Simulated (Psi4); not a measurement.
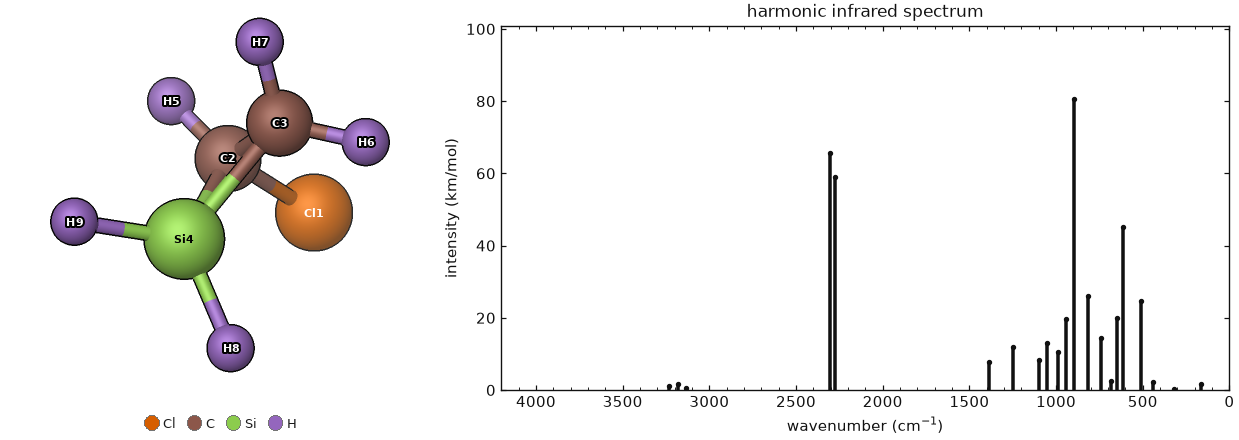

Infrared spectrum of C₂H₅ClSi, SMILES Cl[C@@H]1C[SiH2]1. Unscaled harmonic wavenumbers and double-harmonic intensities, PBE0/def2-SVP (dispersion D4), Psi4, at a geometry relaxed at this level, isolated molecule.

Q: Which lines are the most intense?

A: 897.8 cm⁻¹ (80.6 km/mol), 2304.4 cm⁻¹ (65.8 km/mol) and 2272.8 cm⁻¹ (59.0 km/mol).

Q: List the modes.

A:
| cm⁻¹ | km/mol |
| --- | --- |
| 164.8 | 1.8 |
| 317.4 | 0.2 |
| 438.3 | 2.2 |
| 507.2 | 24.7 |
| 613.4 | 45.3 |
| 646.9 | 19.9 |
| 681.3 | 2.5 |
| 743.2 | 14.3 |
| 814.1 | 25.9 |
| 897.8 | 80.6 |
| 945.4 | 19.7 |
| 990.4 | 10.5 |
| 1049.6 | 12.9 |
| 1098.1 | 8.4 |
| 1248.9 | 11.8 |
| 1385.0 | 7.7 |
| 2272.8 | 59.0 |
| 2304.4 | 65.8 |
| 3135.9 | 0.5 |
| 3179.2 | 1.6 |
| 3230.3 | 1.0 |

Known limits of this run: double-zeta basis.

Time and hardware: the Psi4 run behind this (9 atoms in its input) took 4.4 min on one thread of Intel Xeon 6975P-C (Granite Rapids). The host was shared with other jobs.
